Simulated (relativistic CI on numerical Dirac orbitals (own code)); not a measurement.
# Re⁴⁺: relativistic CI calculation

Re⁴⁺. Computed at this level: Dirac-Coulomb-Breit CI, KLI orbitals optimised for each configuration, model QED (radiative potential, 1s self-energy scaled to tabulated hydrogen-like ionisation energies), valence Slater integrals scaled by 0.7, multiplet model of photoemission in the sudden approximation in a parametric crystal field (relativistic CI on numerical Dirac orbitals, in-house).

Key numbers:

- outcome: converged
- hardware: 1 CPU thread, shared host

Notes:

To bear in mind: free-ion energies without screening by ligands, so binding energies differ from solids by tens of eV.

The input:
```
atom Re  Z=75  charge=4  electrons=71
nucleus A=187  rms_radius_fm=5.3698
hamiltonian dirac-coulomb  breit=on  qed=on  c_scale=1
orbitals kli  potential=per-configuration
slater_scale 0.7
correlation none
mixing on
configurations
  [Xe] 4f14 5d3
  [Xe] 4f14 5d2
end
photoemission 5d valence T=80 lorentz=0.42 gauss=0.5
crystal_field D4h 10Dq=30900 Ds=3000 Dt=-580
```

The program writes its results to a structured record and prints no log; tables and figures of this report are taken from that record.

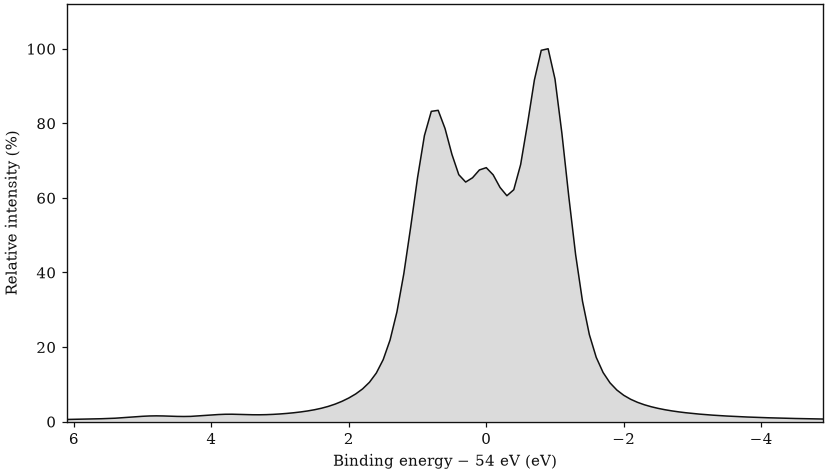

**Figure 1.** 5d valence photoemission of Re⁴⁺, [Xe] 4f¹⁴ 5d³, in a field of D4h symmetry with 10Dq = 30,900, Ds = 3,000, Dt = −580 cm⁻¹. Multiplet model: relativistic Dirac–Coulomb–Breit theory, one configuration a step, Slater integrals scaled by 0.7, 80 K, Voigt broadening (Lorentzian 0.42 eV, Gaussian 0.5 eV full widths), computed with a radial Dirac CI code. The main maxima lie at 53.1 eV (100), 54.0 eV (68) and 54.7 eV (83), heights in % of the largest; the centroid is at 53.9 eV. The ground state has S = 1.27.
